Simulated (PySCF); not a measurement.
```yaml
atoms:
  - { symbol: C, position_ang: [4.8848, -7.7245, -5.8724] }
  - { symbol: C, position_ang: [3.6971, -7.1570, -5.9481] }
  - { symbol: C, position_ang: [2.5116, -6.5848, -6.0225] }
  - { symbol: F, position_ang: [3.0266, 11.9634, 19.8076] }
  - { symbol: H, position_ang: [5.1478, -8.5782, -6.5195] }
  - { symbol: H, position_ang: [5.6422, -7.3576, -5.1591] }
  - { symbol: H, position_ang: [1.9181, -6.3917, -5.1131] }
  - { symbol: H, position_ang: [2.0861, -6.2864, -6.9956] }
  - { symbol: Li, position_ang: [3.6980, 10.9957, 20.9560] }
  - { symbol: Li, position_ang: [-39.4120, 10.9558, -26.0503] }
  - { symbol: Li, position_ang: [2.3969, 12.9867, 18.6869] }
```

Geometry: PBE0-D3(BJ)/def2-SVP.

Level of theory: PySCF 2.14.0, PBE0-D3(BJ)/def2-TZVP, SCF density, gas phase.

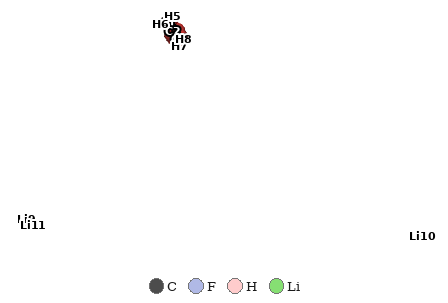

C$_{3}$H$_{4}$···FLi$_{2}$···Li (charge +3, doublet). Isosurfaces of the spin density (α minus β) at +0.02 (red) and −0.02 e/Å³ (blue), seen at a tilt.

Q: Which atoms carry the spin?

A: The unpaired spin (1 electron) lies mostly on C3 (about 0.3), C1 (about 0.3) and C2 (about 0.3), in electrons by Hirshfeld's partition.

The PySCF run behind this (11 atoms in its input) took 5.8 min of wall time on one thread of Intel Xeon 6975P-C, with a peak memory of 1.1 GiB. The host was shared with other jobs.
